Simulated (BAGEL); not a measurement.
**C2H4OSi (SMILES O=C=C[SiH3]): HF/6-31G(d) (density fitting with qzvpp-jkfit, spherical functions)**

Aim: the vertical electron affinity of C2H4OSi at HF/6-31G* (density fitting with qzvpp-jkfit, spherical functions), from 2 runs. 

The calculation is run with BAGEL 1.2.2.

2 further runs of the same task are left out: 1 that didn't finish, 1 set aside as unsound or not needed.

**1. The molecule**

C2H4OSi has 8 atoms, charge 0, and is taken as a singlet. As SMILES, `O=C=C[SiH3]`. The coordinates come from a PBE0-D4/def2-TZVP relaxation.

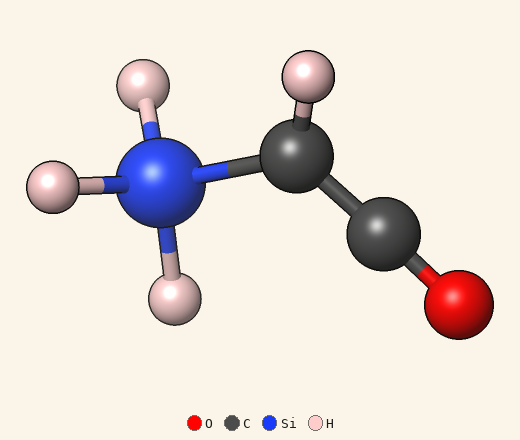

The structure, seen from a chosen angle (oxygen red, carbon dark grey, silicon blue, hydrogen pink).

**2. A single-point energy at HF/6-31G(d) (density fitting with qzvpp-jkfit, spherical functions)**

The input, input.json:

```json
{ "bagel": [

{
  "title": "molecule",
  "basis": "6-31gs.json",
  "df_basis": "qzvpp-jkfit",
  "angstrom": "true",
  "geometry": [
    { "atom": "O", "xyz": [    1.434400,   -1.284900,    1.947200 ] },
    { "atom": "C", "xyz": [    1.186900,   -0.644700,    1.017800 ] },
    { "atom": "C", "xyz": [    0.866900,    0.072100,   -0.027300 ] },
    { "atom": "Si", "xyz": [   -0.904900,    0.278600,   -0.507900 ] },
    { "atom": "H", "xyz": [    1.678700,    0.527300,   -0.583100 ] },
    { "atom": "H", "xyz": [   -1.291100,    1.713700,   -0.489300 ] },
    { "atom": "H", "xyz": [   -1.142900,   -0.245400,   -1.878100 ] },
    { "atom": "H", "xyz": [   -1.735900,   -0.474000,    0.465000 ] }
  ]
},
{ "title": "hf" },
{ "title": "print", "file": "orbitals.molden", "orbitals": "true" }

]}
```

The basis set 6-31G* is read from a file made from the Basis Set Exchange's data (not shown).

Run with:

```console
$ BAGEL_NUM_THREADS=1 BAGEL input.json > input.out
```

The log of the run:

```text
* using 1 threads per process

  ===============================================================
  ===============================================================

  *** Geometry ***

  { "atom" : "O", "xyz" : [      2.710623,     -2.428109,      3.679675 ] },
  { "atom" : "C", "xyz" : [      2.242916,     -1.218306,      1.923363 ] },
  { "atom" : "C", "xyz" : [      1.638204,      0.136249,     -0.051590 ] },
  { "atom" : "Si", "xyz" : [     -1.710013,      0.526478,     -0.959792 ] },
  { "atom" : "H", "xyz" : [      3.172283,      0.996453,     -1.101899 ] },
  { "atom" : "H", "xyz" : [     -2.439825,      3.238424,     -0.924643 ] },
  { "atom" : "H", "xyz" : [     -2.159768,     -0.463739,     -3.549095 ] },
  { "atom" : "H", "xyz" : [     -3.280376,     -0.895730,      0.878723 ] },

  Number of auxiliary basis functions:      427

  Since a DF basis is specified, we compute 2- and 3-index integrals:
    o Being stored without compression. Storage requirement is 0.016 GB

  Number of basis functions:       68
  Number of electrons      :       38

    * METHOD: MOLECULE                             0.16

  *** RHF ***

  === Nuclear Repulsion ===
   136.9770011334

      * DIIS with orbital gradients will be used.

  === RHF iteration (6-31gs.json) ===
      0       -441.66159361          0.01965347           0.04
      1       -441.74883259          0.01535835           0.04
      2       -441.81252409          0.00243051           0.04
      3       -441.81492731          0.00079870           0.04
      4       -441.81526996          0.00025134           0.04
      5       -441.81532431          0.00011325           0.04
      6       -441.81533902          0.00006424           0.04
      7       -441.81534379          0.00001571           0.04
      8       -441.81534396          0.00001015           0.04
      9       -441.81534400          0.00000261           0.04
     10       -441.81534400          0.00000110           0.04
     11       -441.81534400          0.00000032           0.04
     12       -441.81534400          0.00000011           0.04
     13       -441.81534400          0.00000005           0.04
     14       -441.81534400          0.00000002           0.04
     15       -441.81534400          0.00000001           0.04
    * SCF iteration converged.

    * Permanent dipole moment:
           (   -0.076154,    -0.344403,     0.478138) a.u.

    * METHOD: HF                                   0.75

    * METHOD: PRINT                                0.01

  ===============================================================
```

Run time: 1.1 s. Hardware: 1 thread of Arm Neoverse V2, shared host.

**3. The doublet anion at the same level**

The input, input.json:

```json
{ "bagel" : [

{
  "title" : "molecule",
  "basis" : "6-31gs.json",
  "df_basis" : "qzvpp-jkfit",
  "angstrom" : "true",
  "geometry" : [
    { "atom" : "O", "xyz" : [    1.434400,   -1.284900,    1.947200 ] },
    { "atom" : "C", "xyz" : [    1.186900,   -0.644700,    1.017800 ] },
    { "atom" : "C", "xyz" : [    0.866900,    0.072100,   -0.027300 ] },
    { "atom" : "Si", "xyz" : [   -0.904900,    0.278600,   -0.507900 ] },
    { "atom" : "H", "xyz" : [    1.678700,    0.527300,   -0.583100 ] },
    { "atom" : "H", "xyz" : [   -1.291100,    1.713700,   -0.489300 ] },
    { "atom" : "H", "xyz" : [   -1.142900,   -0.245400,   -1.878100 ] },
    { "atom" : "H", "xyz" : [   -1.735900,   -0.474000,    0.465000 ] }
  ]
},
{
  "title" : "uhf",
  "charge" : -1,
  "nopen" : 1
},
{
  "title" : "print",
  "file" : "orbitals.molden",
  "orbitals" : "true"
}

]}
```

The basis set 6-31G* is read from a file made from the Basis Set Exchange's data (not shown).

Run with:

```console
$ BAGEL_NUM_THREADS=1 BAGEL input.json > input.out
```

The log of the run:

```text
* using 1 threads per process

  ===============================================================
  ===============================================================

  *** Geometry ***

  { "atom" : "O", "xyz" : [      2.710623,     -2.428109,      3.679675 ] },
  { "atom" : "C", "xyz" : [      2.242916,     -1.218306,      1.923363 ] },
  { "atom" : "C", "xyz" : [      1.638204,      0.136249,     -0.051590 ] },
  { "atom" : "Si", "xyz" : [     -1.710013,      0.526478,     -0.959792 ] },
  { "atom" : "H", "xyz" : [      3.172283,      0.996453,     -1.101899 ] },
  { "atom" : "H", "xyz" : [     -2.439825,      3.238424,     -0.924643 ] },
  { "atom" : "H", "xyz" : [     -2.159768,     -0.463739,     -3.549095 ] },
  { "atom" : "H", "xyz" : [     -3.280376,     -0.895730,      0.878723 ] },

  Number of auxiliary basis functions:      427

  Since a DF basis is specified, we compute 2- and 3-index integrals:
    o Being stored without compression. Storage requirement is 0.016 GB

  Number of basis functions:       68
  Number of electrons      :       38

    * METHOD: MOLECULE                             0.17

  *** Open-shell HF ***

  === Nuclear Repulsion ===
   136.9770011334

      * DIIS with orbital gradients will be used.

  === UHF iteration (6-31gs.json) ===
      0       -441.52000383          0.04024097           0.08
      1       -441.66788427          0.02586876           0.08
      2       -441.70595006          0.01679132           0.08
      3       -441.73169009          0.00200214           0.08
      4       -441.73257261          0.00071877           0.08
      5       -441.73293636          0.00023640           0.08
      6       -441.73303320          0.00007464           0.08
      7       -441.73304957          0.00002691           0.08
      8       -441.73305331          0.00001701           0.08
      9       -441.73305708          0.00000806           0.08
     10       -441.73305834          0.00000353           0.09
     11       -441.73305853          0.00000225           0.08
     12       -441.73305862          0.00000093           0.08
     13       -441.73305864          0.00000056           0.08
     14       -441.73305865          0.00000030           0.08
     15       -441.73305865          0.00000016           0.08
     16       -441.73305865          0.00000008           0.08
     17       -441.73305865          0.00000005           0.08
     18       -441.73305865          0.00000003           0.08
     19       -441.73305865          0.00000001           0.08
     20       -441.73305865          0.00000001           0.08
    * SCF iteration converged.

    * S^2 (UHF) is 0.7691

    * Permanent dipole moment:
           (    0.863502,    -0.488594,     0.781841) a.u.

    * METHOD: UHF                                  1.83

    * METHOD: PRINT                                0.01

  ===============================================================
```

It took 2.2 s on 1 thread of Arm Neoverse V2, shared host.

**4. Outcome**

Level: HF/6-31G* (density fitting with qzvpp-jkfit, spherical functions).

| quantity | value |
| --- | --- |
| singlet C2H4OSi: total energy | -441.81534 Eh |
| singlet C2H4OSi: dipole moment | 1.51 D |
| singlet C2H4OSi: HOMO energy | -9.88 eV |
| singlet C2H4OSi: LUMO energy | 3.60 eV |
| singlet C2H4OSi: HOMO–LUMO gap | 13.48 eV |
| doublet anion: total energy | -441.73306 Eh |
| doublet anion: ⟨S²⟩ | 0.769 |
| vertical electron affinity (to the doublet anion) | -2.239 eV |

The anion lies 2.24 eV (216 kJ/mol) above the neutral: the electron isn't bound at this level, and such a value depends on the basis. Without diffuse functions anions come out too high. Hartree–Fock misses the correlation that binds many anions.
